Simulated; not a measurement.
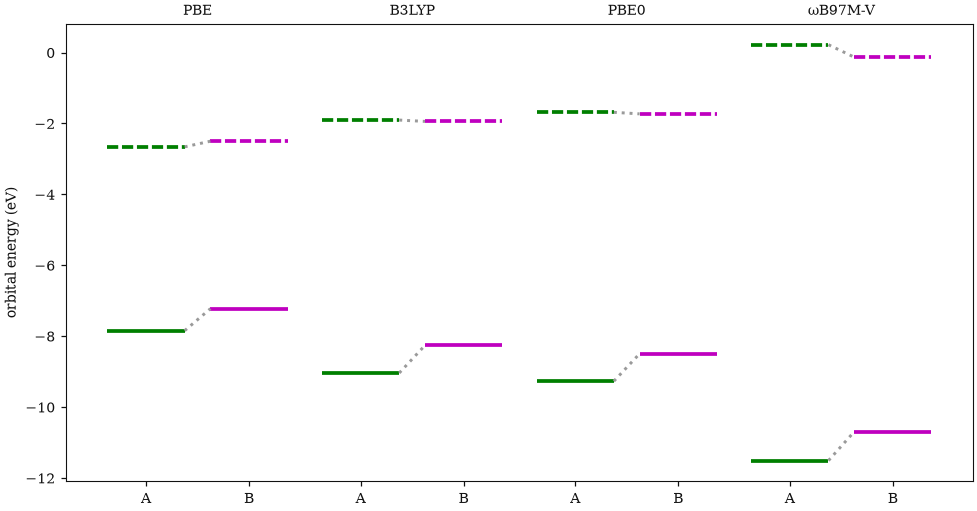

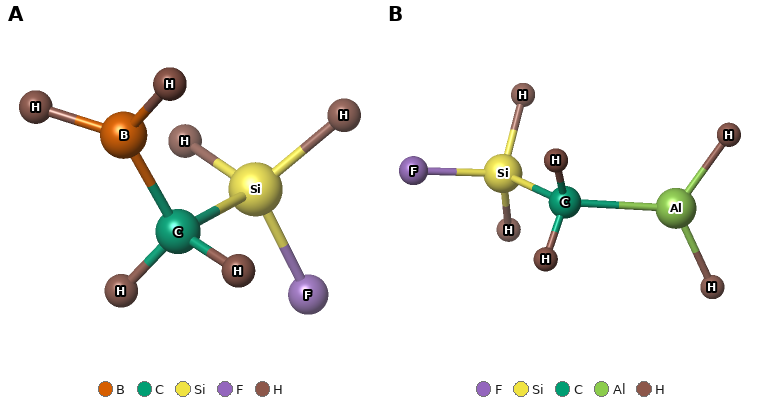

One change: A, CH₆BFSi (SMILES BC[SiH2]F), becomes B, CH₆AlFSi (SMILES F[SiH2][CH2][AlH2]). BH₂ on C is replaced by AlH₂. HOMO (solid) and LUMO (dashed) computed in def2-TZVPP at PBE0-D4/def2-TZVP geometries, both minima by their frequencies, gas phase. Empty levels above zero depend strongly on the basis.

### What does the change do to HOMO and LUMO?

PBE: the HOMO rises by 0.62 eV, the LUMO rises by 0.16 eV, and the separation goes from 5.19 to 4.72 eV. B3LYP: the HOMO rises by 0.78 eV, the LUMO falls by 0.04 eV, and the separation goes from 7.13 to 6.32 eV. PBE0: the HOMO rises by 0.78 eV, the LUMO falls by 0.04 eV, and the separation goes from 7.58 to 6.77 eV. ωB97M-V: the HOMO rises by 0.82 eV, the LUMO falls by 0.35 eV, and the separation goes from 11.73 to 10.57 eV.

### Do the functionals agree on the effect?

Not on every direction; the HOMO shift lies between 0.62 and 0.82 eV and the LUMO shift between −0.35 and 0.16 eV, while the separations themselves differ by up to 6.5 eV between functionals.

Known limits of this run: one conformer of each flexible molecule.
